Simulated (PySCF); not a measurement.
# C₃H₆F₃O₂P: excited-state relaxation

Aim: compute the excited-state relaxation of C₃H₆F₃O₂P (`C[P@@](=O)(O)CC(F)(F)F`).

Computed with PySCF 2.14.0 and routines of our own; the level stands in each step. Atoms count from 0.

### Step 1. The starting structure

15 atoms, charge 0, multiplicity 1; geometry from: GFN2-xTB.

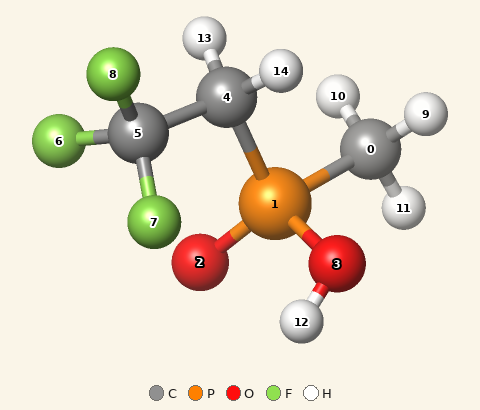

The starting geometry (carbon grey, phosphorus orange, oxygen red, fluorine green, hydrogen white).

### Step 2. Relaxing the molecule at HF/6-31G*

Job settings and geometry (Å):

```
{"job": {"xc": "HF", "basis": "6-31G*", "grid": 1, "kind": "geom"}, "charge": 0, "multiplicity": 1}
C     -2.119791    -0.561880    -0.232965
P     -0.555128     0.322222    -0.526005
O     -0.120047     0.493567    -1.909775
O     -0.790322     1.707713     0.244116
C      0.659035    -0.582684     0.560033
C      2.019483    -0.032030     0.241637
F      2.524790    -0.517138    -0.889572
F      1.991790     1.306939     0.119072
F      2.924576    -0.294800     1.203674
H     -2.388121    -0.530813     0.817462
H     -2.020424    -1.589756    -0.568903
H     -2.887592    -0.069279    -0.823445
H     -0.327778     2.414748    -0.213118
H      0.648681    -1.649536     0.344245
H      0.436435    -0.409285     1.611632
```

Command:

```bash
OMP_NUM_THREADS=1 python excited_run.py task.json out
```

This one command runs all jobs of the session in turn.

The log of the run:

```text
step   0  E = -905.92354360  max force = 0.035387
step   1  E = -905.92804823  max force = 0.007542
step   2  E = -905.92852003  max force = 0.002354
step   3  E = -905.92865119  max force = 0.001114
step   4  E = -905.92874476  max force = 0.001790
step   5  E = -905.92881973  max force = 0.001976
step   6  E = -905.92885069  max force = 0.000522
step   7  E = -905.92885683  max force = 0.000222
optimisation converged
```

It took 45 s on 1 thread of Arm Neoverse V1, shared host; peak memory 0.6 GiB.

The steps of the relaxation:

```tsv
step	energy from step 0 (eV)	largest force component (eV/Å)
0	0.0000	1.8197
1	-0.1226	0.3878
2	-0.1354	0.1210
3	-0.1390	0.0573
4	-0.1415	0.0920
5	-0.1436	0.1016
6	-0.1444	0.0268
7	-0.1446	0.0114
```

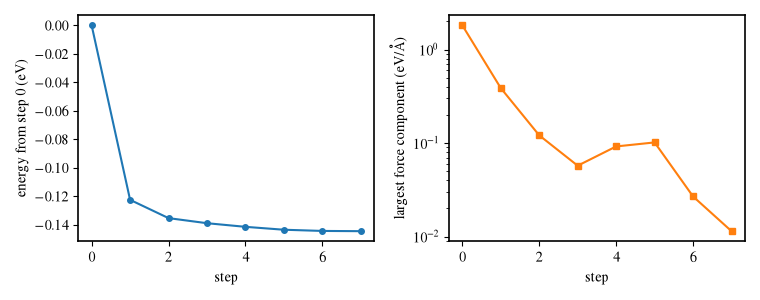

Energy and largest force along the relaxation.

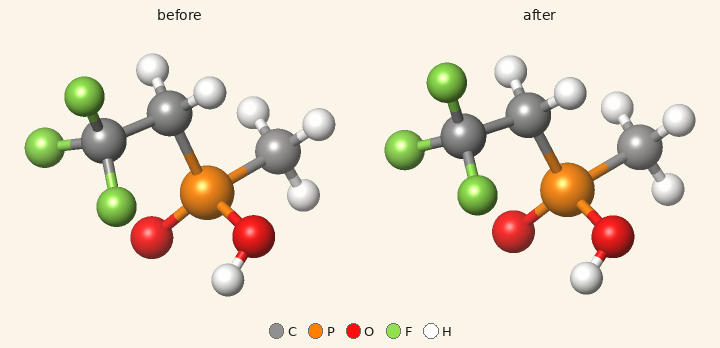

Before and after, at one scale.

Distances of close pairs at the start and the end, largest changes first:

```tsv
bond	before (Å)	after (Å)	change (Å)
P1–C4	1.863	1.831	-0.032
C5–F8	1.347	1.325	-0.022
C0–P1	1.821	1.801	-0.020
C5–F7	1.345	1.328	-0.017
C5–F6	1.331	1.315	-0.015
O3–H12	0.961	0.952	-0.008
C4–C5	1.502	1.509	+0.007
C4–H14	1.089	1.084	-0.005
```

The end geometry stands in the next job.

```tsv
at the end point	value
point group (found at 0.08 Å tolerance)	C1
rotational constants (GHz, main isotopes)	2.535, 0.881, 0.877
dipole moment (D)	4.07
```

### Step 3. Excited-state relaxation: TDDFT HF/6-31G*

Job settings and geometry (Å):

```
{"job": {"kind": "xopt", "state": "S1", "method": "TDDFT", "freq": false, "xc": "HF", "basis": "6-31G*", "grid": 1}, "charge": 0, "multiplicity": 1}
C     -2.124158    -0.556180    -0.199893
P     -0.586115     0.299197    -0.582461
O     -0.214407     0.381365    -1.991976
O     -0.821359     1.714864     0.131071
C      0.666233    -0.521382     0.471591
C      2.077167    -0.015978     0.296133
F      2.595104    -0.365899    -0.861372
F      2.134065     1.308372     0.377557
F      2.864422    -0.498666     1.245821
H     -2.348807    -0.515721     0.859537
H     -2.062511    -1.590657    -0.517237
H     -2.927671    -0.076208    -0.746186
H     -0.318468     2.414771    -0.274175
H      0.670055    -1.584085     0.258503
H      0.392350    -0.385682     1.511088
```

Method: TDDFT HF/6-31G* excited-state geometry optimisation, gas phase.

The log of the run:

```text
final grid: 63048 points
cycle   1  E = -905.6158731949  dE =  2.233e+00  |g| = 1.211e+00  |ddm| = 3.637e+00
cycle   2  E = -905.8130038359  dE = -1.971e-01  |g| = 7.934e-01  |ddm| = 1.465e+00
cycle   3  E = -905.9260640740  dE = -1.131e-01  |g| = 9.548e-02  |ddm| = 6.031e-01
cycle   4  E = -905.9284907897  dE = -2.427e-03  |g| = 3.725e-02  |ddm| = 1.175e-01
cycle   5  E = -905.9288332839  dE = -3.425e-04  |g| = 9.033e-03  |ddm| = 3.987e-02
cycle   6  E = -905.9288549360  dE = -2.165e-05  |g| = 2.045e-03  |ddm| = 9.796e-03
cycle   7  E = -905.9288567088  dE = -1.773e-06  |g| = 4.990e-04  |ddm| = 3.190e-03
cycle   8  E = -905.9288568193  dE = -1.105e-07  |g| = 1.481e-04  |ddm| = 8.020e-04
cycle   9  E = -905.9288568291  dE = -9.780e-09  |g| = 5.573e-05  |ddm| = 2.647e-04
cycle  10  E = -905.9288568302  dE = -1.069e-09  |g| = 1.522e-05  |ddm| = 8.428e-05
cycle  11  E = -905.9288568303  dE = -1.044e-10  |g| = 4.119e-06  |ddm| = 3.205e-05
converged SCF energy = -905.9288568303

vertical S1 at the ground-state geometry: 10.0144 eV
step    E(state)/Eh    max force   excitation/eV  root
  0    -905.55570813   0.158050    10.0851      1
  1    -905.60360989   0.105645     8.3304      1
  2    -905.67048678   0.051461     5.1247      1
  3    -905.69624464   0.024777     1.7828      1
  4    -905.70004418   0.022092     2.0912      1
  5    -905.70121626   0.017318     2.0640      1
  6    -905.70247006   0.013025     1.9426      1
  7    -905.70444695   0.015620     1.5380      1
  8    -905.72145920   0.566019     0.1221      1
optimisation not converged (near crossing with ground state)
```

It took 2.5 min on 1 thread of Arm Neoverse V1, shared host; peak memory 0.84 GiB.

Diagnosis: The excited state lay within 0.8 eV of the ground state, the driver's bar for a possible crossing, so it stopped. Cure: use a multireference or spin-flip method there. Numbers from the part that failed are no properties of the molecule.

### Step 4. Excited-state relaxation: UKS HF/6-31G*

Settings changed since step 3:

```diff
@@ -1,2 +1,2 @@
-{"job": {"kind": "xopt", "state": "S1", "method": "TDDFT", "freq": false, "xc": "HF", "basis": "6-31G*", "grid": 1}, "charge": 0, "multiplicity": 1}
+{"job": {"kind": "xopt", "state": "T1", "method": "UKS", "freq": false, "xc": "HF", "basis": "6-31G*", "grid": 1}, "charge": 0, "multiplicity": 1}
 C     -2.124158    -0.556180    -0.199893
```

Method: UKS HF/6-31G* excited-state geometry optimisation, gas phase.

The log of the run:

```text
final grid: 63048 points
cycle   1  E = -905.6158731949  dE =  2.233e+00  |g| = 1.211e+00  |ddm| = 3.637e+00
cycle   2  E = -905.8130038359  dE = -1.971e-01  |g| = 7.934e-01  |ddm| = 1.465e+00
cycle   3  E = -905.9260640740  dE = -1.131e-01  |g| = 9.548e-02  |ddm| = 6.031e-01
cycle   4  E = -905.9284907897  dE = -2.427e-03  |g| = 3.725e-02  |ddm| = 1.175e-01
cycle   5  E = -905.9288332839  dE = -3.425e-04  |g| = 9.033e-03  |ddm| = 3.987e-02
cycle   6  E = -905.9288549360  dE = -2.165e-05  |g| = 2.045e-03  |ddm| = 9.796e-03
cycle   7  E = -905.9288567088  dE = -1.773e-06  |g| = 4.990e-04  |ddm| = 3.190e-03
cycle   8  E = -905.9288568193  dE = -1.105e-07  |g| = 1.481e-04  |ddm| = 8.020e-04
cycle   9  E = -905.9288568291  dE = -9.780e-09  |g| = 5.573e-05  |ddm| = 2.647e-04
cycle  10  E = -905.9288568302  dE = -1.069e-09  |g| = 1.522e-05  |ddm| = 8.428e-05
cycle  11  E = -905.9288568303  dE = -1.044e-10  |g| = 4.119e-06  |ddm| = 3.205e-05
converged SCF energy = -905.9288568303

vertical T1 at the ground-state geometry: 8.0471 eV
step    E(state)/Eh    max force   <S^2>
  0    -905.62732883   0.236521    2.0083
  1    -905.71430527   0.087449    2.0145
  2    -905.77441585   0.042257    2.0179
  3    -905.78535931   0.013204    2.0224
  4    -905.78875901   0.018358    2.0224
  5    -905.79260601   0.018564    2.0229
  6    -905.79434975   0.007027    2.0235
  7    -905.79542786   0.003907    2.0230
  8    -905.79559656   0.002826    2.0231
  9    -905.79575443   0.001475    2.0233
 10    -905.79580431   0.001029    2.0235
 11    -905.79581976   0.000548    2.0236
 12    -905.79582229   0.000382    2.0236
optimisation converged
vertical emission -0.4837 eV, adiabatic 3.6201 eV, Stokes shift 8.5308 eV, reorganisation 4.4271 (excited) and 4.1037 eV (ground)
```

Run time: 2.9 min. Hardware: 1 thread of Arm Neoverse V1, shared host; peak memory 0.7 GiB.

In short:

```tsv
quantity	value
vertical gap at the ground-state geometry, T1	8.05 eV
adiabatic energy, T1	3.62 eV
vertical gap at the relaxed geometry, T1	-0.48 eV
difference of the two gaps, T1	8.53 eV
geometry moved (RMSD), T1	0.362 Å
```

Bonds of the start that changed most:

```tsv
bond	start (Å)	end (Å)
P1–O2	1.460	1.763
P1–O3	1.603	1.692
C0–P1	1.801	1.824
P1–C4	1.831	1.845
C5–F6	1.315	1.323
C4–C5	1.509	1.505
```

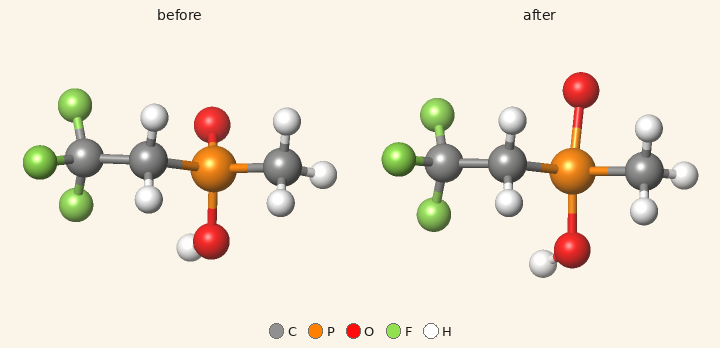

Before and after.

Mulliken spin populations:

C0 -0.03; P1 0.68; O2 1.20; O3 0.14; C4 -0.01; C5 0.00; F6 0.00; F7 0.00; F8 0.00; H9 0.01; H10 0.00; H11 0.00; H12 -0.01; H13 0.00; H14 0.01

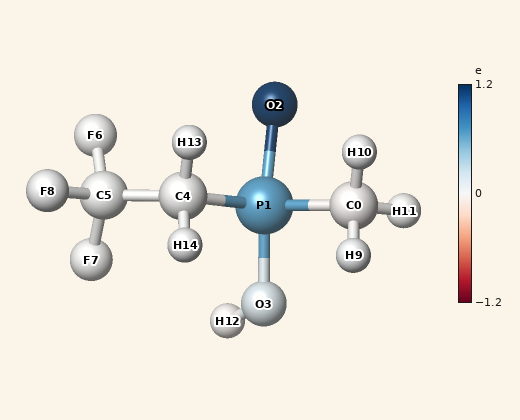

Mulliken spin populations, as colours on the atoms.

### Step 5. Summary of results

```
                                                             quantity                               value
                                                          point group                                  C1
                                 rotational constants (main isotopes)                2.54, 0.88, 0.88 GHz
vertical gap at the ground-state geometry, T1 (step 4, UKS HF/6-31G*)                             8.05 eV
                         adiabatic energy, T1 (step 4, UKS HF/6-31G*)                             3.62 eV
     vertical gap at the relaxed geometry, T1 (step 4, UKS HF/6-31G*)                            -0.48 eV
               difference of the two gaps, T1 (step 4, UKS HF/6-31G*)                             8.53 eV
                                                                 runs  1 failed, 0 ended on unsound input
```

In words: The optimisation took 7 steps and gained 0.145 eV; among the close pairs (by a distance rule), P1–C4 changed most, from 1.863 to 1.831 Å. No frequency check was run at this level, so the end point may be a saddle. Where no frequencies were run, the relaxed excited state may be a saddle. In step 4 the gap at the relaxed geometry is under 0.8 eV (below zero), where a single closed-shell reference fails, so that gap and differences built on it are unreliable. In step 4 (excited-state relaxation), among the bonds P1–O2 changes most, from 1.460 to 1.763 Å.
